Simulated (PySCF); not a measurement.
```xyz
18

C     2.7209    0.6621   -0.6009
O     1.4540    0.3646   -1.1089
Si    0.0555    0.2873   -0.2878
N    -0.0142    1.5873    0.8522
C    -1.3829   -0.1404   -1.4575
C    -1.8541   -1.2382   -0.4840
C    -0.6375   -1.3251    0.4595
H     2.6705    1.4793    0.1200
H     3.1465   -0.2135   -0.1063
H     3.3591    0.9498   -1.4371
H     0.2983    2.4974    0.5517
H    -0.8303    1.6809    1.4341
H    -1.0866   -0.5505   -2.4188
H    -2.1358    0.6202   -1.6467
H    -2.0872   -2.1807   -0.9769
H    -2.7391   -0.9130    0.0614
H    -0.0412   -2.2119    0.2569
H    -0.9047   -1.3493    1.5126
```

Geometry: GFN2-xTB.

Method: PBE0/def2-SVPD, SCF density, gas phase (PySCF 2.14.0).

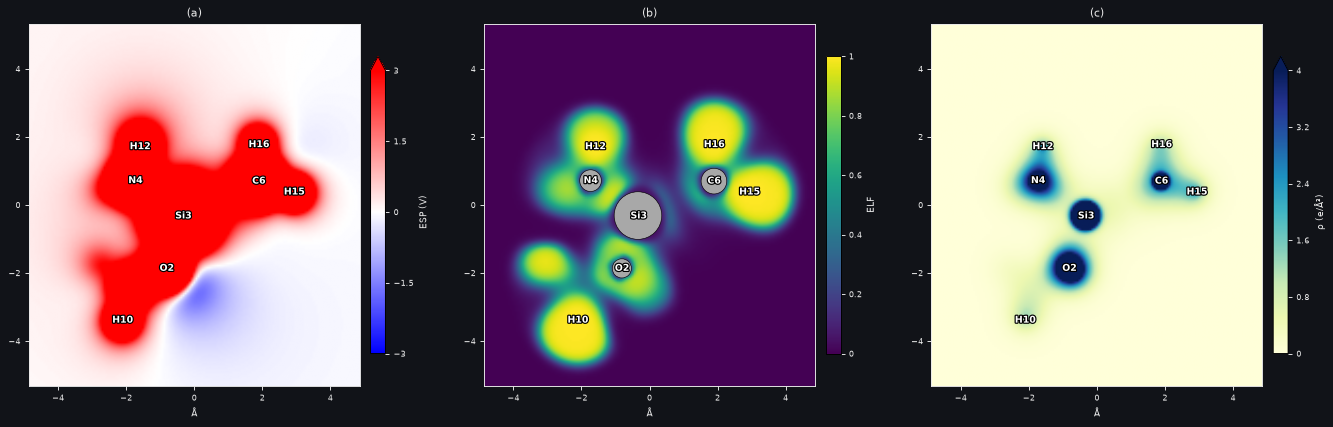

C4H11NOSi. (a) electrostatic potential; (b) electron localisation function; (c) electron density on the plane of atoms Si3, N4 and H12. Grey discs cover the atomic cores in the ELF map.

**What does the map show?**

- Atoms in the plane: O, Si, N, C and H.
- Si–O (1.62 Å): the density is about 1.2 e/Å³ at the midpoint; the ELF peaks at about 0.85 between the atoms: a short, strongly polar bond.
- Si–N (1.73 Å): the density is about 1.1 e/Å³ at the midpoint; the ELF peaks at about 0.90 between the atoms; a polar covalent bond.
- N–H (1.01 Å): ρ is about 2.8 e/Å³ halfway; the ELF climbs to about 1 towards the hydrogen, as it does in any bond to H: a covalent bond by its length.
- C–H (1.09 Å): ρ is about 2 e/Å³ halfway; the ELF climbs to about 1 towards the hydrogen: a covalent bond by its length.
- The ELF also peaks beside O2, away from the bonds: lone-pair regions.
- Outside the dense part of the molecule the potential is most negative (−1.7 V) near O2.

Run time: the TDDFT PBE0/def2-SVPD run behind this (18 atoms in its input) needed 1.8 min on one thread of Arm Neoverse N1, with a peak memory of 1 GiB. The host was shared with other jobs, which can slow a run.
